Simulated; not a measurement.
SiN$_{2}$H$_{5}$Cl: several calculations on one system

## 1. Relaxation

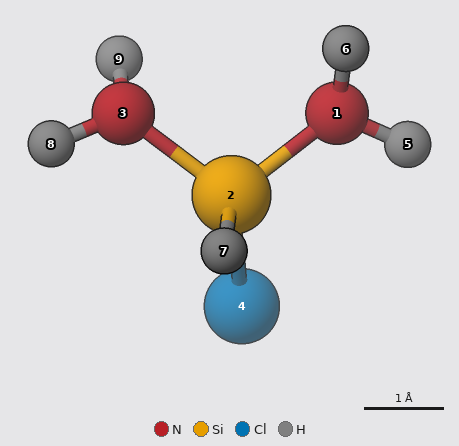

SiN₂H₅Cl, before the relaxation. The picture is a ball-and-stick view, seen face on.

The run was meant to prepare an end point of a later path (torsion) calculation, from a guessed geometry; whether the relaxed structure still is that end point isn't judged here.

Method: RKS BHLYP-D4/6-31G* in the program.

The input:
```yaml
crystal:
  periodic: [false, false, false]
  atoms:
    - { symbol: "N", position_ang: [-0.56824, 1.26129, -0.38537] }
    - { symbol: Si, position_ang: [0.38228, -0.16812, -0.37236] }
    - { symbol: "N", position_ang: [0.09949, -0.86187, 1.17364] }
    - { symbol: Cl, position_ang: [-0.28712, -1.23408, -1.96927] }
    - { symbol: H, position_ang: [-0.7477, 1.73053, -1.25704] }
    - { symbol: H, position_ang: [-0.45204, 1.92648, 0.35981] }
    - { symbol: H, position_ang: [1.83094, -0.06228, -0.50586] }
    - { symbol: H, position_ang: [0.58627, -1.70442, 1.42882] }
    - { symbol: H, position_ang: [-0.84388, -0.88754, 1.52763] }
basis:
  gaussian: { orbitals: "6-31G*" }
hamiltonian:
  xc: { name: BHLYP }
  dispersion: d4
relax:
  f_tol: 0.015
  max_steps: 40
output:
  orbitals: {}
```

Launched with:
```bash
dft run input.yaml --threads 1 --pin off --max-ram 2048MiB --backend cpu --events-out ev --progress --plain --runs-dir out
```

### Predict the outcome.

Over 7 geometry steps the energy falls by 5.60 kJ/mol. The largest force component goes from 1.3 to 0.011 eV/Å. The atom that moves furthest after the best rigid fit is H8 (0.16 Å). Largest moves by element: H 0.16 Å, N 0.08 Å, Cl 0.07 Å, Si 0.04 Å. Among the contacts that change: Si2–Cl4 2.033 → 2.082 Å, N1–Si2 1.717 → 1.699 Å, Si2–H7 1.459 → 1.470 Å, N1–H5 1.006 → 1.002 Å. Among the angles between lasting bonds that change: N1–Si2–N3 104.6° → 108.0°, Cl4–Si2–H7 107.0° → 104.1°, Si2–N1–H5 119.6° → 122.1°. Cost: 33 s on 1 thread of Arm Neoverse V1, with other jobs on the host, peak memory 0.16 GiB.

Step by step:

```csv
step,"E − E(0), kJ/mol","largest force component, eV/Å"
0,0.00,1.3004
1,-3.94,0.3581
2,-4.83,0.1267
3,-5.09,0.2008
4,-5.42,0.2666
5,-5.48,0.0946
6,-5.59,0.0211
7,-5.60,0.0110
```

Final geometry:

```xyz
9

N    -0.5019    1.3029   -0.3962
Si    0.3612   -0.1599   -0.3431
N     0.0605   -0.8915    1.1591
Cl   -0.3078   -1.1939   -2.0222
H    -0.8031    1.7122   -1.2594
H    -0.4276    1.9706    0.3481
H     1.8232   -0.1368   -0.4963
H     0.6739   -1.6017    1.5137
H    -0.8784   -1.0021    1.4963
```

The end point in the same view:

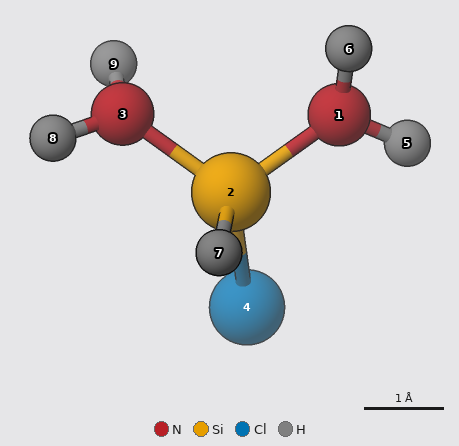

## 2. Relaxation

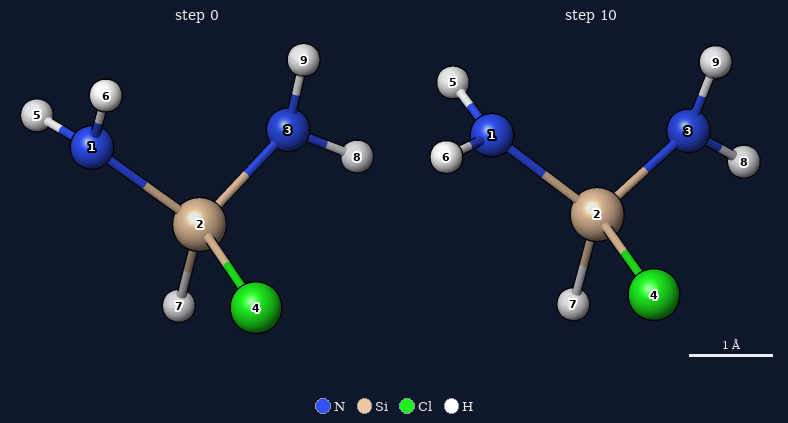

The structure of SiN2H5Cl before (left) and after (right) a relaxation, at one scale.

The picture is a ball-and-stick view, seen at a tilt.

The run was meant to prepare an end point of a later path (torsion) calculation, from a guessed geometry; whether the relaxed structure still is that end point isn't judged here.

Level of theory: RKS BHLYP-D4/6-31G* in the program.

Input file:
```yaml
crystal:
  periodic: [false, false, false]
  atoms:
    - { symbol: "N", position_ang: [-0.56824, 1.26129, -0.38537] }
    - { symbol: Si, position_ang: [0.38228, -0.16812, -0.37236] }
    - { symbol: "N", position_ang: [1.99344, 0.38138, -0.60384] }
    - { symbol: Cl, position_ang: [-0.02227, -1.02706, 1.42571] }
    - { symbol: H, position_ang: [-0.7477, 1.73053, -1.25704] }
    - { symbol: H, position_ang: [-0.45204, 1.92648, 0.35981] }
    - { symbol: H, position_ang: [0.15456, -1.1851, -1.39291] }
    - { symbol: H, position_ang: [2.73671, -0.29352, -0.66737] }
    - { symbol: H, position_ang: [2.30636, 1.19253, -0.09391] }
basis:
  gaussian: { orbitals: "6-31G*" }
hamiltonian:
  xc: { name: BHLYP }
  dispersion: d4
relax:
  f_tol: 0.015
  max_steps: 40
output:
  orbitals: {}
```

Command:
```bash
dft run input.yaml --threads 1 --pin off --max-ram 2048MiB --backend cpu --events-out ev --progress --plain --runs-dir out
```

Describe what moved and what it gained.

Answer. The energy falls by 25.1 kJ/mol in 9 accepted moves (10 points after the start). The largest force component goes from 1.4 to 0.0077 eV/Å. The line search rejected the trial step at point 6 of the run, counted from 0. The atom that moves furthest after the best rigid fit is H6 (0.99 Å). Largest moves by element: H 0.99 Å, Cl 0.21 Å, N 0.17 Å, Si 0.14 Å. Near-neighbour distances that change, for instance: Si2–Cl4 2.033 → 2.082 Å, N1–Si2 1.717 → 1.699 Å, Si2–H7 1.459 → 1.470 Å. Bond angles that change, for instance: N1–Si2–N3 104.6° → 107.9°, Si2–N1–H6 118.8° → 122.0°, Cl4–Si2–H7 107.0° → 104.1°. The run took 44 s on 1 thread of Arm Neoverse V1, with other jobs on the host, peak memory 0.16 GiB.

## 3. Path

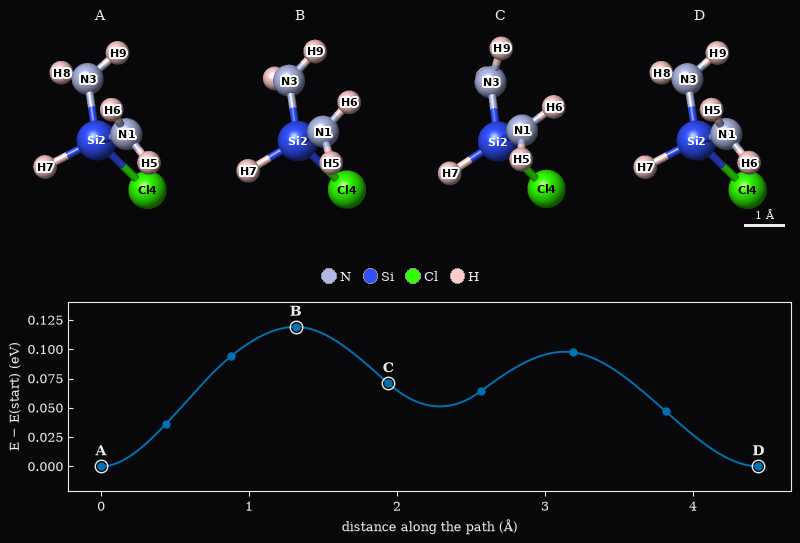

A nudged-elastic-band calculation for SiN2H5Cl. Images are numbered from 0 (start) to 8 (end). Frames A to D are images 0, 3, 4, 8. The picture is a ball-and-stick view, seen from a free direction.

Method: RKS BHLYP-D4/6-31G* in the program. Set-up: 7 movable images; climbing image; force threshold 0.05 eV/Å; iteration limit 56; starting path by image-dependent pair potential.

### Read off the barrier and say what moves.

The barrier is about 0.119 eV in both directions, with image 3 at the top; the ends have the same energy. The profile has 2 maxima (images 3, 6) with a dip at image 5 (+0.064 eV), so the process runs in steps. The path has more than one stage, and so few images may leave a stage unresolved. No bond forms or breaks between the ends. Among the angles between lasting bonds that change up to the highest image: N1–Si2–H7 119.2° → 111.4°, N1–Si2–Cl4 103.8° → 111.5°. The band converged in 12 iterations. The largest component of the band force went from 0.95 to 0.05 eV/Å. The climbing image converged on the top of the path. Its vibrational analysis gives one imaginary mode (250i cm⁻¹), as a transition state must have.
